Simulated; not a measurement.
# 2H-TiBr₂ bilayer, 2H (AA'): how its atoms lie

2H-TiBr₂ bilayer, 2H (AA'); a = 3.433 Å in the plane. The picture shows the structure after relaxing cell and atoms with PBE with D4 dispersion.

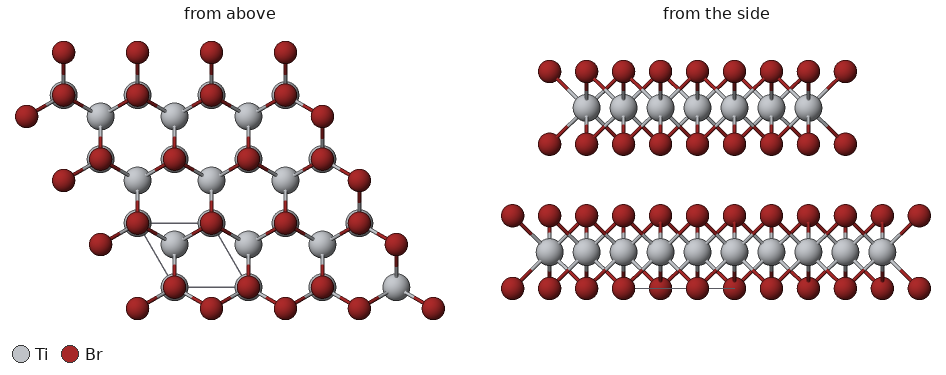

Two layers lie on one another. The gap between them, from the highest nuclei of one to the lowest of the next, measures 3.32 Å, and no bonds cross it. The closest atoms on its two sides are 3.87 Å apart. Around each Ti lie six Br, at the corners of a trigonal prism, 2.60 Å away. Seen from above, the lower neighbours of Ti hide right under the upper ones, as in any trigonal prism that stands upright.

The run (cell relaxation, PBE-D4, TiBr2, 6 atoms, k-mesh 12×12×1, cutoff 420 eV) took 45 s on 4 threads of Intel Xeon Platinum 8375C at 2.90GHz (Ice Lake), shared host.
